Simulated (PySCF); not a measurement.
**C4H6O (SMILES O[C@H]1[C@H]2C[C@@H]12): MP2/3-21G**

Aim: the vertical ionisation energy of C4H6O at MP2/3-21G, from 2 runs. 

Program for the calculation: PySCF 2.14.0.

### Step 1. Starting point

C4H6O: 11 atoms, total charge 0, spin state singlet. As SMILES, `O[C@H]1[C@H]2C[C@@H]12`. The shape is that of a GFN2-xTB optimisation. This is one conformer, not always the lowest.

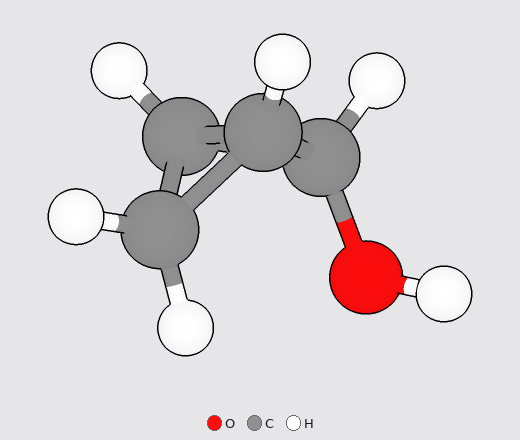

Viewed from a chosen angle; oxygen red, carbon grey, hydrogen white.

### Step 2. A single-point energy at MP2/3-21G

Contents of input.py:

```python
from pyscf import gto, scf, mp

mol = gto.Mole()
mol.atom = '''
O   -1.106130  -0.069830  -1.472100
C   -0.621170  -0.681520  -0.316540
C    0.825020  -0.566790   0.021320
C    0.854500   0.923760   0.154830
C   -0.186730   0.121380   0.872990
H   -1.989180   0.275670  -1.300030
H   -1.105220  -1.639700  -0.114720
H    1.573460  -1.309310   0.194470
H    0.557420   1.524270  -0.694230
H    1.651070   1.355730   0.747040
H   -0.453030   0.066320   1.906960
'''
mol.spin = 0
mol.basis = '3-21g'
mol.charge = 0
mol.verbose = 3
mol.max_memory = 1860
mol.build()

mf = scf.RHF(mol)
mf.conv_tol = 1e-10
mf.kernel()
if not mf.converged:
    mf = mf.newton().run(mf.mo_coeff, mf.mo_occ)

pt = mp.MP2(mf, frozen=5).run()
e_final = pt.e_tot
print('E = %.10f Eh' % e_final)
```

Started as:

```
$ OMP_NUM_THREADS=1 python input.py
```

The program printed:

```text
converged SCF energy = -228.4229938212
E(RMP2) = -228.892708032257  E_corr = -0.469714211056474
E(SCS-RMP2) = -228.890708320217  E_corr = -0.467714499017255
E = -228.8927080323 Eh
```

Wall time 1.1 s (1 thread of Arm Neoverse V1, shared host); peak memory 0.13 GiB.

### Step 3. The doublet cation

Contents of run.py:

```python
from pyscf import gto, scf, mp

mol = gto.M(
    atom=[
    ('O', (-1.106130, -0.069830, -1.472100)),
    ('C', (-0.621170, -0.681520, -0.316540)),
    ('C', (0.825020, -0.566790, 0.021320)),
    ('C', (0.854500, 0.923760, 0.154830)),
    ('C', (-0.186730, 0.121380, 0.872990)),
    ('H', (-1.989180, 0.275670, -1.300030)),
    ('H', (-1.105220, -1.639700, -0.114720)),
    ('H', (1.573460, -1.309310, 0.194470)),
    ('H', (0.557420, 1.524270, -0.694230)),
    ('H', (1.651070, 1.355730, 0.747040)),
    ('H', (-0.453030, 0.066320, 1.906960)),
],
    verbose=3,
    basis='3-21g',
    max_memory=1860,
    charge=1,
    spin=1,
)

hf = scf.UHF(mol)
hf.conv_tol = 1e-10
hf.kernel()
if not hf.converged:
    hf = hf.newton().run(hf.mo_coeff, hf.mo_occ)

pt = mp.MP2(hf, frozen=5).run()
etot = pt.e_tot
print('E = %.10f Eh' % etot)
```

Started as:

```
$ OMP_NUM_THREADS=1 python run.py
```

The program printed:

```text
converged SCF energy = -228.097195528267  <S^2> = 0.78824002  2S+1 = 2.0378813
E(UMP2) = -228.545122193705  E_corr = -0.447926665438195
E(SCS-UMP2) = -228.541800486359  E_corr = -0.444604958092071
E = -228.5451221937 Eh
```

Wall time 1.4 s (1 thread of Arm Neoverse V1, shared host); peak memory 0.14 GiB.

### Step 4. Summary of results

At MP2/3-21G, 5 core orbitals frozen:

```
                                                                  quantity          value
                                               singlet C4H6O: total energy  -228.89271 Eh
                       singlet C4H6O: dipole moment (Hartree–Fock density)         2.28 D
                        singlet C4H6O: HOMO energy (Hartree–Fock orbitals)      -10.20 eV
                        singlet C4H6O: LUMO energy (Hartree–Fock orbitals)        7.19 eV
                      singlet C4H6O: HOMO–LUMO gap (Hartree–Fock orbitals)       17.39 eV
                singlet C4H6O: correlation energy (5 core orbitals frozen)     -469.7 mEh
                                              doublet cation: total energy  -228.54512 Eh
doublet cation: HOMO energy (Hartree–Fock orbitals) (highest over α and β)      -17.95 eV
 doublet cation: LUMO energy (Hartree–Fock orbitals) (lowest over α and β)       -7.55 eV
               doublet cation: correlation energy (5 core orbitals frozen)     -447.9 mEh
                         doublet cation: ⟨S²⟩ of the reference determinant          0.788
                        vertical ionisation energy (to the doublet cation)       9.458 eV
```

**Reading.** Removing an electron at fixed nuclei costs 9.46 eV (913 kJ/mol). Mulliken charges (singlet C4H6O) of the mean-field density run from -0.67 on O1 to +0.38 on H6; they depend strongly on the basis.
